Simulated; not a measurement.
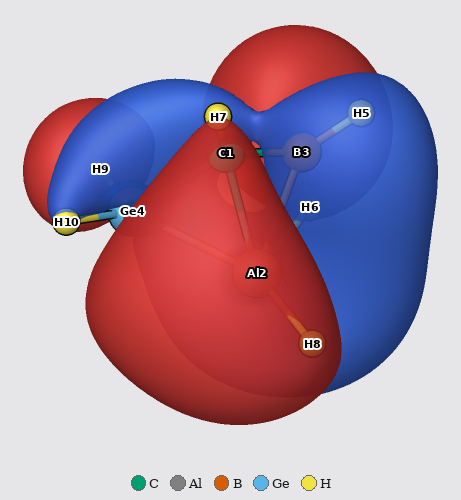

*CH6AlBGe. The LUMO at ±0.04 Å⁻³ᐟ² (blue and red are the two phases), seen across its widest extent.*

Geometry: PBE0-D3(BJ)/def2-SVP.

The calculation used isolated molecule in a Gaussian basis; Kohn-Sham density functional theory, functional PBE0.

```yaml
atoms:
  - { symbol: C, position_ang: [-0.5511, 0.5772, 0.5307] }
  - { symbol: Al, position_ang: [-0.5429, 0.0064, -1.5321] }
  - { symbol: B, position_ang: [0.7855, 0.8404, -0.0140] }
  - { symbol: Ge, position_ang: [-2.1560, 1.3100, -0.4201] }
  - { symbol: H, position_ang: [1.8987, 0.7207, 0.4264] }
  - { symbol: H, position_ang: [0.8119, 1.1822, -1.2706] }
  - { symbol: H, position_ang: [-0.6577, 0.1023, 1.5124] }
  - { symbol: H, position_ang: [-0.1010, -1.1779, -2.4791] }
  - { symbol: H, position_ang: [-2.2297, 2.8400, -0.3199] }
  - { symbol: H, position_ang: [-3.4425, 0.6688, 0.1233] }
```

Q: Describe this orbital and give its energy.

A: By Hirshfeld shares it lies mainly on Al2 (about 40 %), B3 (about 25 %), Ge4 (about 10 %), C1 (about 5 %) and H6 (about 5 %). Its energy is −1.48 eV.

Time and hardware: the run behind this (10 atoms in its input) took 4.8 s of wall time on 2 threads of Intel Xeon 6975P-C (Granite Rapids). The command was `dft run input.yaml --threads 2 --pin off --max-ram 4350MiB --events-out events.jsonl --progress --plain --runs-dir runs`. The host was shared, so the time is rough. The program was a development build.
